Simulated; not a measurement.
# A thicker film of CaF2 (110) from two thinner ones

In a field along its normal an insulating film takes a dipole p. Written as a length, p/(ε₀AE), it should grow by 1 − 1/ε for each ångström added.

Set-up. Plane waves with PAW datasets (the program's set soft_2), PBEsol; fluorite films relaxed at a bulk in-plane lattice constant near the measured one, then held in weak fields of both signs with a dipole correction (A is the cell's area, E the outer field).

```
    run  distance between the outer atoms (Å)  p/(ε₀AE) (Å)
4 units                                 5.728         4.558
6 units                                 9.529         6.733
9 units                                15.241             ?
```

**Question.** What value belongs in the row marked “?”, and how far can the other rows tell?

Two rows fix a line: slope = (6.733 − 4.558) / (9.529 − 5.728) = 0.5722, intercept 1.2805. That slope means ε = 1/(1 − 0.5722) = 2.34. At 15.241 it gives 0.5722 × 15.241 + 1.2805 = 10.001 Å, beyond the rows fitted. Rounding of the rows alone allows about ±0.003 Å there; two rows can't show whether the line holds.

The run itself gives 9.986 Å: a miss of −0.015 Å, or 0.2 % of the value. The length is met to within 1 %, though ε is more sensitive than the length: the two thickest films give ε = 2.32.

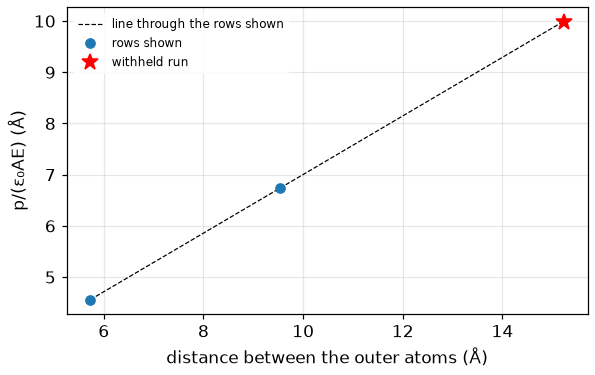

The fit and the withheld run.

**Limits.** This is the electronic response alone. A unit is one step of the cut along the normal (a plane, a pair of planes or a cell), and the layers relax along it, away from their bulk spacing where the functional's lattice constant differs from the one held.

Measured cost of this study's runs, whether or not they are used above (PBEsol, CaF2, k-mesh 8×6×1, cutoff 420 eV), all on 4 threads of Arm Neoverse V2, shared host:

| run | atoms | runs | wall time |
| --- | --- | --- | --- |
| relaxation of atoms | 12 | 3 | 42 s to 1.7 min each |
| SCF | 12 | 2 | 19 s each |
| relaxation of atoms | 18 | 1 | 3.6 min |
| SCF | 18 | 2 | 43 s each |
| relaxation of atoms and DOS | 27 | 1 | 7.4 min |
| SCF | 27 | 2 | 96 to 97 s each |
| relaxation of atoms | 27 | 2 | 3.6 to 3.7 min each |

[Logs are printed without paths, hosts, clocks, repeated set-up lines and the standing remarks that a program may print on its own settings, such as how far it seeks lower states.]
